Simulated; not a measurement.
## Nudged elastic band of GeH$_{4}$ClOF

- system: GeH$_{4}$ClOF
- method: RKS PBE/def2-SVP

It belongs to a series of runs on one base structure; here: band between the two ends. Figures and captions count atoms from 1; the log counts them from 0 in places.

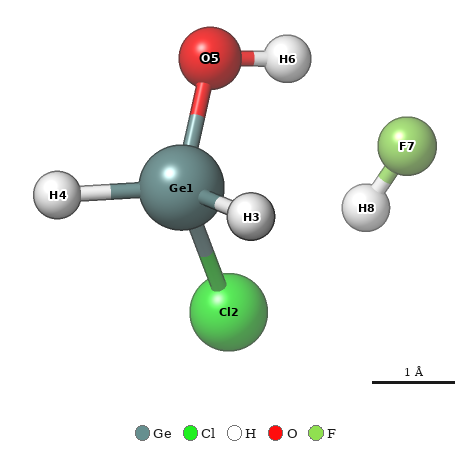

*The input geometry (ball-and-stick view, seen at a tilt; atoms are numbered from 1 in the order of the input). Sticks mark near contacts.*

Bond lengths as drawn: Cl–Ge 2.24 Å, F–H 0.96 Å, Ge–H 1.54 to 1.55 Å, Ge–O 1.77 Å and H–O 0.99 Å.

Input
```yaml
crystal:
  periodic: [false, false, false]
  atoms:
    - { symbol: Ge, position_ang: [-0.132911, 0.269432, -0.064591] }
    - { symbol: Cl, position_ang: [0.147311, 0.286367, 2.155078] }
    - { symbol: H, position_ang: [1.308987, 0.280841, -0.624574] }
    - { symbol: H, position_ang: [-1.017443, 1.480599, -0.41351] }
    - { symbol: O, position_ang: [-1.061621, -1.187648, -0.462786] }
    - { symbol: H, position_ang: [-0.580553, -1.957563, -0.075504] }
    - { symbol: F, position_ang: [0.682227, -2.509004, 1.201847] }
    - { symbol: H, position_ang: [0.551404, -1.773623, 1.797039] }
basis:
  gaussian: { orbitals: def2-SVP }
hamiltonian:
  xc: pbe
neb:
  order_check: false
  images: 7
  f_tol: 0.03
  max_iterations: 60
  final_atoms:
    - { symbol: Ge, position_ang: [0.180135, -0.29389692, -0.3430855] }
    - { symbol: Cl, position_ang: [-0.32647172, -0.28558176, 3.45063844] }
    - { symbol: H, position_ang: [1.13309533, -0.25988159, -1.56210667] }
    - { symbol: H, position_ang: [-0.27828223, 1.03522628, 0.27356114] }
    - { symbol: O, position_ang: [-1.29128685, -1.24728724, -0.63549685] }
    - { symbol: H, position_ang: [-1.10126553, -2.09180703, -1.08491113] }
    - { symbol: F, position_ang: [1.1424751, -1.15982239, 0.89327769] }
    - { symbol: H, position_ang: [0.4390019, -0.80754836, 2.52112189] }
  initial_path:
    images:
      - { positions_ang: [[-0.132911, 0.269432, -0.064591], [0.147311, 0.286367, 2.155078], [1.308987, 0.280841, -0.624574], [-1.017443, 1.480599, -0.41351], [-1.061621, -1.187648, -0.462786], [-0.580553, -1.957563, -0.075504], [0.682227, -2.509004, 1.201847], [0.551404, -1.773623, 1.797039]] }
      - { positions_ang: [[-0.10777899, 0.20463856, -0.04455148], [0.1172894, 0.20214949, 2.26234779], [1.33573257, 0.22913725, -0.60168519], [-0.96749384, 1.42554124, -0.4234128], [-1.00343174, -1.25278993, -0.49463299], [-0.74765934, -1.95512095, -0.01148261], [0.70624186, -2.30811523, 1.04658805], [0.56450108, -1.65603943, 1.77982822]] }
      - { positions_ang: [[-0.08264699, 0.13984513, -0.02451195], [0.0872678, 0.11793198, 2.36961759], [1.36247814, 0.17743349, -0.57879637], [-0.91754467, 1.37048347, -0.43331559], [-0.94524248, -1.31793186, -0.52647998], [-0.91476569, -1.95267889, 0.05253877], [0.73025672, -2.10722647, 0.8913291], [0.57759816, -1.53845585, 1.76261744]] }
      - { positions_ang: [[-0.05751498, 0.07505169, -0.00447243], [0.0572462, 0.03371448, 2.47688738], [1.38922371, 0.12572974, -0.55590756], [-0.86759551, 1.31542571, -0.44321839], [-0.88705322, -1.38307379, -0.55832697], [-1.08187203, -1.95023684, 0.11656016], [0.75427158, -1.9063377, 0.73607014], [0.59069524, -1.42087228, 1.74540666]] }
      - { positions_ang: [[-0.03238297, 0.01025826, 0.0155671], [0.02722461, -0.05050303, 2.58415718], [1.41596928, 0.07402599, -0.53301875], [-0.81764634, 1.26036794, -0.45312119], [-0.82886396, -1.44821572, -0.59017396], [-1.24897838, -1.94779479, 0.18058154], [0.77828645, -1.70544894, 0.58081119], [0.60379232, -1.30328871, 1.72819589]] }
      - { positions_ang: [[0.02074652, -0.06578053, -0.07409605], [-0.06119948, -0.10927271, 2.80077749], [1.34525079, -0.00945091, -0.79029073], [-0.68280531, 1.20408253, -0.2714506], [-0.94446968, -1.3979836, -0.60150468], [-1.21205017, -1.98379785, -0.13579163], [0.86933361, -1.5690423, 0.65892782], [0.56259471, -1.17935362, 1.92642739]] }
      - { positions_ang: [[0.07387602, -0.14181933, -0.1637592], [-0.14962356, -0.16804239, 3.01739781], [1.27453231, -0.0929278, -1.04756271], [-0.54796429, 1.14779711, -0.08978002], [-1.06007541, -1.34775148, -0.6128354], [-1.17512196, -2.01980091, -0.4521648], [0.96038077, -1.43263567, 0.73704444], [0.52139711, -1.05541854, 2.12465889]] }
      - { positions_ang: [[0.12700551, -0.21785812, -0.25342235], [-0.23804764, -0.22681207, 3.23401812], [1.20381382, -0.17640469, -1.30483469], [-0.41312326, 1.0915117, 0.09189056], [-1.17568113, -1.29751936, -0.62416613], [-1.13819374, -2.05580397, -0.76853796], [1.05142794, -1.29622903, 0.81516107], [0.4801995, -0.93148345, 2.32289039]] }
      - { positions_ang: [[0.180135, -0.29389692, -0.3430855], [-0.32647172, -0.28558176, 3.45063844], [1.13309533, -0.25988159, -1.56210667], [-0.27828223, 1.03522628, 0.27356114], [-1.29128685, -1.24728724, -0.63549685], [-1.10126553, -2.09180703, -1.08491113], [1.1424751, -1.15982239, 0.89327769], [0.4390019, -0.80754836, 2.52112189]] }
```

Run on 2 threads of Intel Xeon (Sapphire Rapids), 192 GiB of memory available, shared host.

Run as:
```bash
dft run input.yaml --threads 2 --pin off --max-ram 3072MiB --backend cpu --events-out ev --progress --plain --runs-dir out
```

Log
```
Engine: dft, x86_64-unknown-linux-gnu
Functional definition: PBE
  parameter kappa = 0.804
  parameter beta = 0.06672455060314922
  exchange = pbe_x(kappa = kappa, mu = beta*pi^2/3)
  correlation = pbe_c(beta = beta)
1069 factors; their error is unknown
mean field evaluation 1: about -73831.6450 eV, gradient 6.4e1 eV
mean field evaluation 2: about -73763.8794 eV, gradient 1.8e2 eV
mean field evaluation 4: about -73838.0593 eV, gradient 1.5e1 eV
mean field evaluation 8: about -73838.4038 eV, gradient 9.8e-2 eV
mean field evaluation 16: about -73838.3423 eV, gradient 1.6e-5 eV
mean field -73838.34233302 eV, -2713.5090313125 hartree, gradient 1.6e-5 eV, S^2 0.000000; 0 other end points of the search recorded, 0 dependent functions left out
the calculation of the forces begins
reference -73838.34236347 eV, -2713.5090324315 hartree; 35, 35 occupied and 63, 63 virtual orbitals, 1069 factors
1069 factors; their error is unknown
mean field evaluation 32: about -73838.0952 eV, gradient 2.3e-4 eV
mean field -73838.09516476 eV, -2713.4999480464 hartree, gradient 3.5e-5 eV, S^2 0.000000; 0 other end points of the search recorded, 0 dependent functions left out
[... from here on the field's lines of each further geometry are left out, up to the last ...]
NEB iter   1: max|band force component| = 3.708e1 eV/Å  barrier→ = 5.2632 eV  barrier← = 5.0161 eV  Δτ_max = 0.2000 Å  (240 SCF iters)
NEB iter   2: max|band force component| = 3.049e0 eV/Å  barrier→ = 1.6173 eV  barrier← = 1.3702 eV  Δτ_max = 0.2000 Å  (220 SCF iters)
NEB iter   3: max|band force component| = 1.418e0 eV/Å  barrier→ = 1.2021 eV  barrier← = 0.9549 eV  Δτ_max = 0.2000 Å  (214 SCF iters)
NEB iter   4: max|band force component| = 6.736e-1 eV/Å  barrier→ = 1.1118 eV  barrier← = 0.8646 eV  Δτ_max = 0.1949 Å  (216 SCF iters)
NEB iter   5: max|band force component| = 1.767e0 eV/Å  barrier→ = 1.1490 eV  barrier← = 0.9018 eV  Δτ_max = 0.0997 Å  (206 SCF iters)
NEB iter   6: max|band force component| = 1.010e0 eV/Å  barrier→ = 1.0621 eV  barrier← = 0.8149 eV  Δτ_max = 0.0996 Å  (193 SCF iters)
NEB iter   7: max|band force component| = 5.693e-1 eV/Å  barrier→ = 0.9895 eV  barrier← = 0.7423 eV  Δτ_max = 0.0775 Å  (189 SCF iters)
NEB iter   8: max|band force component| = 4.001e-1 eV/Å  barrier→ = 0.9506 eV  barrier← = 0.7034 eV  CI = image 4  Δτ_max = 0.1002 Å  (185 SCF iters)
NEB iter   9: max|band force component| = 3.948e-1 eV/Å  barrier→ = 0.9900 eV  barrier← = 0.7428 eV  CI = image 4  Δτ_max = 0.0803 Å  (188 SCF iters)
NEB iter  10: max|band force component| = 1.536e-1 eV/Å  barrier→ = 0.9810 eV  barrier← = 0.7338 eV  CI = image 4  Δτ_max = 0.0856 Å  (183 SCF iters)
NEB iter  11: max|band force component| = 2.223e-1 eV/Å  barrier→ = 0.9693 eV  barrier← = 0.7221 eV  CI = image 4  Δτ_max = 0.0429 Å  (181 SCF iters)
NEB iter  12: max|band force component| = 1.654e-1 eV/Å  barrier→ = 0.9631 eV  barrier← = 0.7159 eV  CI = image 4  Δτ_max = 0.0858 Å  (184 SCF iters)
NEB iter  13: max|band force component| = 1.020e-1 eV/Å  barrier→ = 0.9516 eV  barrier← = 0.7044 eV  CI = image 4  Δτ_max = 0.0857 Å  (178 SCF iters)
NEB iter  14: max|band force component| = 9.396e-2 eV/Å  barrier→ = 0.9401 eV  barrier← = 0.6930 eV  CI = image 4  Δτ_max = 0.0857 Å  (182 SCF iters)
NEB iter  15: max|band force component| = 1.280e-1 eV/Å  barrier→ = 0.9292 eV  barrier← = 0.6820 eV  CI = image 4  Δτ_max = 0.0429 Å  (178 SCF iters)
NEB iter  16: max|band force component| = 1.012e-1 eV/Å  barrier→ = 0.9239 eV  barrier← = 0.6767 eV  CI = image 4  Δτ_max = 0.0429 Å  (181 SCF iters)
NEB iter  17: max|band force component| = 1.075e-1 eV/Å  barrier→ = 0.9187 eV  barrier← = 0.6716 eV  CI = image 4  Δτ_max = 0.0429 Å  (178 SCF iters)
NEB iter  18: max|band force component| = 1.046e-1 eV/Å  barrier→ = 0.9139 eV  barrier← = 0.6667 eV  CI = image 4  Δτ_max = 0.0855 Å  (178 SCF iters)
NEB iter  19: max|band force component| = 1.205e-1 eV/Å  barrier→ = 0.9063 eV  barrier← = 0.6591 eV  CI = image 4  Δτ_max = 0.1697 Å  (179 SCF iters)
NEB iter  20: max|band force component| = 7.703e-2 eV/Å  barrier→ = 0.9025 eV  barrier← = 0.6553 eV  CI = image 4  Δτ_max = 0.1676 Å  (188 SCF iters)
NEB iter  21: max|band force component| = 2.320e-1 eV/Å  barrier→ = 0.9055 eV  barrier← = 0.6584 eV  CI = image 4  Δτ_max = 0.0865 Å  (193 SCF iters)
NEB iter  22: max|band force component| = 1.049e-1 eV/Å  barrier→ = 0.8992 eV  barrier← = 0.6520 eV  CI = image 4  Δτ_max = 0.0547 Å  (181 SCF iters)
NEB iter  23: max|band force component| = 8.309e-2 eV/Å  barrier→ = 0.8990 eV  barrier← = 0.6519 eV  CI = image 4  Δτ_max = 0.0242 Å  (181 SCF iters)
the calculation of the forces begins
reference -73838.09147808 eV, -2713.4998125634 hartree; 35, 35 occupied and 63, 63 virtual orbitals, 1069 factors
1069 factors; their error is unknown
mean field evaluation 1280: about -73837.4433 eV, gradient 8.6e-4 eV
mean field -73837.44334419 eV, -2713.4759940824 hartree, gradient 1.7e-5 eV, S^2 0.000000; 1 other end points of the search recorded, 0 dependent functions left out
the calculation of the forces begins
reference -73837.44337455 eV, -2713.4759951978 hartree; 35, 35 occupied and 63, 63 virtual orbitals, 1069 factors
NEB iter  24: max|band force component| = 2.913e-2 eV/Å  barrier→ = 0.8990 eV  barrier← = 0.6518 eV  CI = image 4  Δτ_max = 0.0000 Å  (367 SCF iters)
```

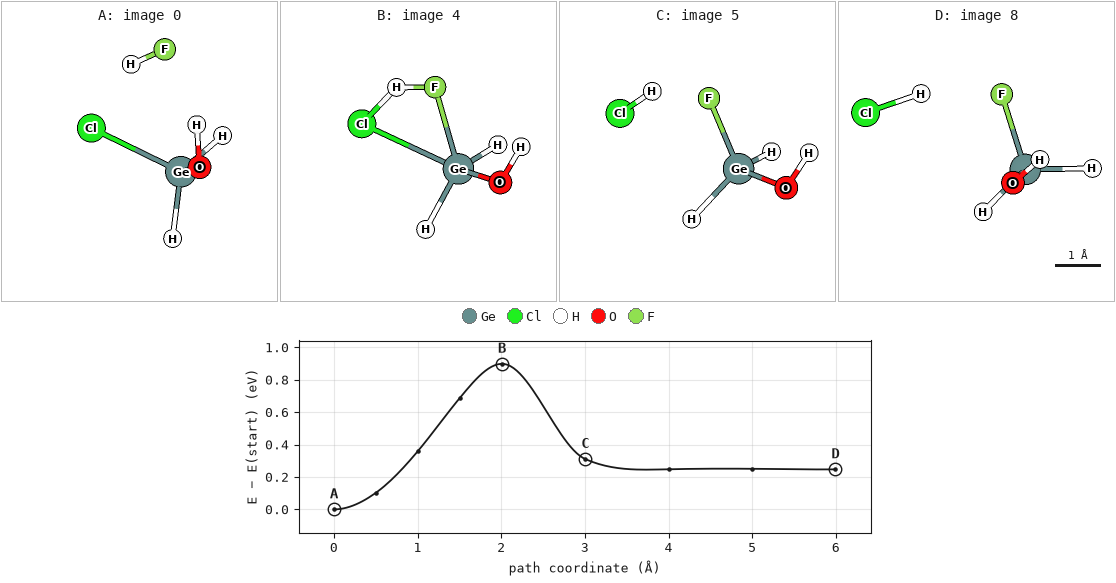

*Images of the last band (counted from 0; ball-and-stick, seen at a tilt) above the energy along the path; the line is a cubic interpolation that uses the forces.*

The highest image is number 4, 0.899 eV above the start and 0.652 eV above the end (the climbing image); the end lies 0.247 eV above the start. The path is 5.99 Å long. The band converged in 24 iterations.

```
Total energy: -73837.44337455 eV, -2713.4759951978 hartree
Atom 0 at    -0.090708    -0.190497     0.047370 Å, force    -0.005112     0.008672     0.005485 eV/Å
Atom 1 at     0.793847     0.502233     2.376751 Å, force    -0.000330    -0.000038     0.002502 eV/Å
Atom 2 at     1.302442    -0.077927    -0.602735 Å, force     0.003254    -0.002272     0.001425 eV/Å
Atom 3 at    -1.055308     1.000939     0.183923 Å, force     0.002122    -0.000436    -0.004241 eV/Å
Atom 4 at    -1.176779    -1.286909    -0.861446 Å, force    -0.010470    -0.003497    -0.007267 eV/Å
Atom 5 at    -0.806530    -2.184934    -0.958360 Å, force     0.003923    -0.000029     0.001457 eV/Å
Atom 6 at     0.305678    -1.811268     1.287017 Å, force     0.004700     0.007171     0.009338 eV/Å
Atom 7 at     0.624759    -1.062234     2.040480 Å, force     0.001913    -0.009570    -0.008699 eV/Å
Dipole moment:     0.103951    -0.181140    -0.318444 e Å
this run last wrote the band of iteration 24 to [file]
```

The last band as extended XYZ (Å, eV, eV/Å)
```
8
Properties=species:S:1:pos:R:3:forces:R:3 image=0 energy=-73838.34233
Ge   -0.1329    0.2694   -0.0646    0.0036  -0.0010   0.0078
Cl    0.1473    0.2864    2.1551   -0.0033  -0.0013  -0.0055
H     1.3090    0.2808   -0.6246   -0.0013   0.0033  -0.0069
H    -1.0174    1.4806   -0.4135    0.0002   0.0034   0.0012
O    -1.0616   -1.1876   -0.4628    0.0129  -0.0161   0.0069
H    -0.5806   -1.9576   -0.0755   -0.0088   0.0133  -0.0040
F     0.6822   -2.5090    1.2018    0.0023  -0.0245  -0.0169
H     0.5514   -1.7736    1.7970   -0.0056   0.0228   0.0172
8
Properties=species:S:1:pos:R:3:forces:R:3 image=1 energy=-73838.23948
Ge   -0.1283    0.1884   -0.0173   -0.0151   0.0806  -0.0383
Cl    0.2492    0.3486    2.1936   -0.1136  -0.0485  -0.0277
H     1.2922    0.1437   -0.6219   -0.0029   0.0543  -0.0141
H    -1.0297    1.4060   -0.2626    0.0299   0.0982  -0.1223
O    -1.1297   -1.1871   -0.5336    0.0034   0.0197   0.0797
H    -0.6393   -2.0247   -0.4005    0.0260   0.0241   0.2177
F     0.6864   -2.3578    1.2711    0.0862  -0.1225  -0.0394
H     0.5968   -1.6277    1.8841   -0.0139  -0.1059  -0.0557
8
Properties=species:S:1:pos:R:3:forces:R:3 image=2 energy=-73837.98212
Ge   -0.1197    0.0846    0.0242   -0.0357   0.1584  -0.0540
Cl    0.4413    0.4419    2.2133   -0.2031  -0.0616  -0.0798
H     1.2744    0.0555   -0.6371   -0.0114   0.0627  -0.0327
H    -1.0775    1.2737   -0.0988    0.0283   0.1886  -0.2084
O    -1.1623   -1.2194   -0.6092    0.0052   0.0410   0.1681
H    -0.6980   -2.0789   -0.6555    0.0415   0.0566   0.2486
F     0.5934   -2.1965    1.3218    0.1707  -0.2432   0.0036
H     0.6459   -1.4714    1.9544    0.0045  -0.2025  -0.0453
8
Properties=species:S:1:pos:R:3:forces:R:3 image=3 energy=-73837.65343
Ge   -0.1022   -0.0445    0.0588   -0.0103   0.1826   0.0076
Cl    0.6377    0.5104    2.2558   -0.1982   0.0172  -0.1524
H     1.2767   -0.0191   -0.6319   -0.0045   0.0383  -0.0263
H    -1.0914    1.1269    0.0602   -0.0114   0.1778  -0.1912
O    -1.1742   -1.2557   -0.7187    0.0046   0.0502   0.1745
H    -0.7627   -2.1352   -0.8307    0.0502   0.0622   0.1698
F     0.4572   -1.9991    1.3270    0.1579  -0.2457   0.0609
H     0.6563   -1.2943    1.9925    0.0117  -0.2827  -0.0429
8
Properties=species:S:1:pos:R:3:forces:R:3 image=4 energy=-73837.44334
Ge   -0.0907   -0.1905    0.0474   -0.0051   0.0087   0.0055
Cl    0.7938    0.5022    2.3768   -0.0003   0.0000   0.0025
H     1.3024   -0.0779   -0.6027    0.0033  -0.0023   0.0014
H    -1.0553    1.0009    0.1839    0.0021  -0.0004  -0.0042
O    -1.1768   -1.2869   -0.8614   -0.0105  -0.0035  -0.0073
H    -0.8065   -2.1849   -0.9584    0.0039   0.0000   0.0015
F     0.3057   -1.8113    1.2870    0.0047   0.0072   0.0093
H     0.6248   -1.0622    2.0405    0.0019  -0.0096  -0.0087
8
Properties=species:S:1:pos:R:3:forces:R:3 image=5 energy=-73838.03151
Ge   -0.1489   -0.4069   -0.0886   -0.0156  -0.0668  -0.0262
Cl    1.0031    0.5203    2.8246    0.0917   0.0233   0.1312
H     1.2807   -0.1165   -0.6001   -0.0139  -0.0250  -0.0234
H    -1.0176    0.7720    0.3803    0.0131  -0.0778   0.0604
O    -1.1771   -1.3093   -1.2244   -0.0436  -0.0111  -0.1276
H    -0.8251   -2.2102   -1.3515   -0.0092  -0.0255  -0.0994
F     0.0983   -1.6674    1.1850   -0.0511   0.0531  -0.0224
H     0.6838   -0.6926    2.3878    0.0288   0.1297   0.1074
8
Properties=species:S:1:pos:R:3:forces:R:3 image=6 energy=-73838.09441
Ge   -0.0723   -0.4660   -0.2217    0.0068   0.0035   0.0099
Cl    0.6999    0.4498    3.4190    0.0047   0.0020  -0.0068
H     1.2332   -0.2070   -1.0104    0.0010   0.0009   0.0057
H    -0.8136    0.7192    0.4134   -0.0034   0.0005  -0.0007
O    -1.2914   -1.3520   -1.1670   -0.0154  -0.0004  -0.0071
H    -0.9060   -2.0976   -1.6639    0.0103  -0.0022   0.0013
F     0.4314   -1.5553    1.1061   -0.0039   0.0007   0.0014
H     0.6162   -0.6017    2.6375   -0.0001  -0.0049  -0.0038
8
Properties=species:S:1:pos:R:3:forces:R:3 image=7 energy=-73838.09144
Ge    0.0648   -0.3879   -0.3018   -0.0008  -0.0010  -0.0006
Cl    0.1565    0.1272    3.5612   -0.0021  -0.0013   0.0001
H     1.1920   -0.2020   -1.3456   -0.0002  -0.0003  -0.0015
H    -0.5265    0.8495    0.3893    0.0011   0.0009   0.0000
O    -1.3176   -1.3162   -0.9275    0.0014   0.0004   0.0005
H    -1.0343   -2.0972   -1.4392   -0.0011   0.0004   0.0022
F     0.8332   -1.3878    0.9673    0.0020   0.0011  -0.0003
H     0.5293   -0.6961    2.6093   -0.0003  -0.0002  -0.0004
8
Properties=species:S:1:pos:R:3:forces:R:3 image=8 energy=-73838.09517
Ge    0.1801   -0.2939   -0.3431    0.0014  -0.0170   0.0015
Cl   -0.3265   -0.2856    3.4506   -0.0015   0.0028   0.0049
H     1.1331   -0.2599   -1.5621    0.0020  -0.0015  -0.0034
H    -0.2783    1.0352    0.2736   -0.0013   0.0052   0.0050
O    -1.2913   -1.2473   -0.6355   -0.0087   0.0145   0.0050
H    -1.1013   -2.0918   -1.0849    0.0109  -0.0089  -0.0080
F     1.1425   -1.1598    0.8933   -0.0096   0.0081  -0.0008
H     0.4390   -0.8075    2.5211    0.0068  -0.0032  -0.0044
```

Key numbers

```csv
quantity,value
outcome,converged
"highest image above the start",0.899 eV
"highest image above the end",0.652 eV
wall time,4.2 min (CPU time 7.9 min)
peak memory,0.16 GiB
```

Notes

Whether the highest image is a saddle point, and of what order, was not checked.
